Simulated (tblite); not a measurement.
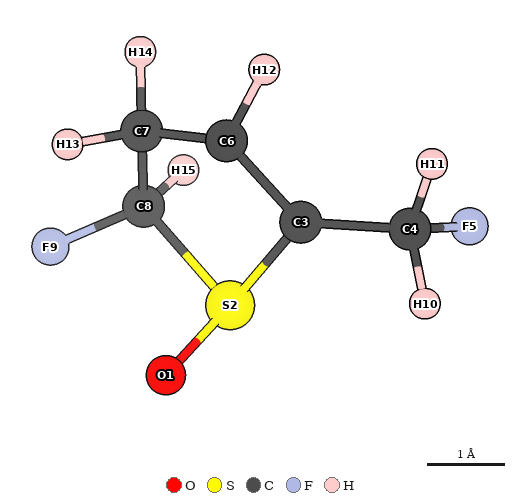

Starting structure of C$_{5}$H$_{6}$F$_{2}$OS (charge +1, multiplicity 2). A ball-and-stick model, seen at a tilt.

These are results of GFN2-xTB geometry optimisation, gas phase in tblite, not measurements.

```xyz
15

O    -0.1984   -0.8412    2.1331
S     0.0561   -1.2629    0.6691
C     0.8823    0.1213   -0.1049
C     2.3269    0.2900   -0.4035
F     2.7159   -0.7632   -1.2290
C    -0.2021    1.0980   -0.4238
C    -1.5108    0.4627   -0.5057
C    -1.5010   -0.9771   -0.1848
F    -2.5689   -1.4499    0.5479
H     2.9295    0.2369    0.5408
H     2.5249    1.2573   -0.9240
H     0.0626    1.7759   -1.2413
H    -2.1887    0.9703    0.2587
H    -1.9355    0.6305   -1.5163
H    -1.3974   -1.5407   -1.1437
```

What does the optimiser find from here?

The atom that moves furthest after the best rigid fit is O1 (1.53 Å). By element the largest moves are O 1.53 Å, F 1.08 Å, H 1.01 Å, S 0.73 Å, C 0.26 Å. Among the contacts that change: C3–C6 1.494 → 1.323 Å, S2–C8 1.799 → 1.948 Å, O1–S2 1.545 → 1.424 Å, C6–C7 1.457 → 1.504 Å. Bond angles that change, for instance: S2–C3–C4 128.6° → 111.8°, C3–C6–H12 112.9° → 123.9°, C4–C3–C6 126.1° → 136.4°. Among other motions, torsion angles change about C3–C4 by about 35°. The energy falls by 1.741 eV in 124 geometry steps.

Final geometry:

```xyz
15

O     0.5478   -1.8865    1.2953
S     0.2262   -1.4404   -0.0185
C     0.7959    0.2694   -0.2945
C     2.2747    0.3782   -0.2100
F     2.7557   -0.8982   -0.3522
C    -0.2049    1.0628   -0.6396
C    -1.5827    0.4699   -0.7494
C    -1.6397   -0.8850   -0.0851
F    -1.9904   -0.8163    1.2054
H     2.6007    0.7423    0.7747
H     2.7115    0.9941   -1.0036
H    -0.0986    2.1234   -0.8208
H    -2.2959    1.1368   -0.2486
H    -1.8743    0.4160   -1.8018
H    -2.2306   -1.6587   -0.5787
```

After the run, drawn alike:

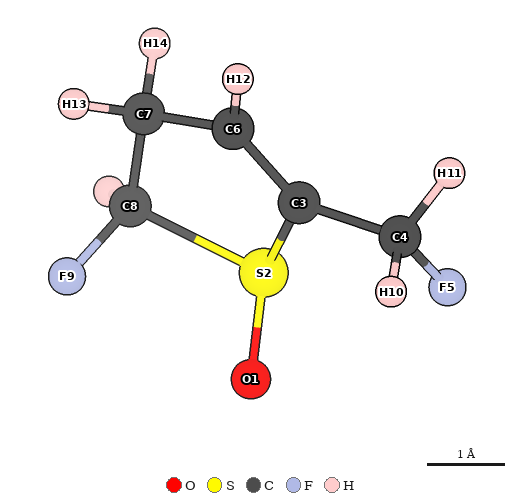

Run time: the GFN2-xTB geometry optimisation behind this (15 atoms in its input) took 1.4 s of wall time on one thread of Arm Neoverse N1, with a peak memory of 0.18 GiB. The host was shared with other jobs.
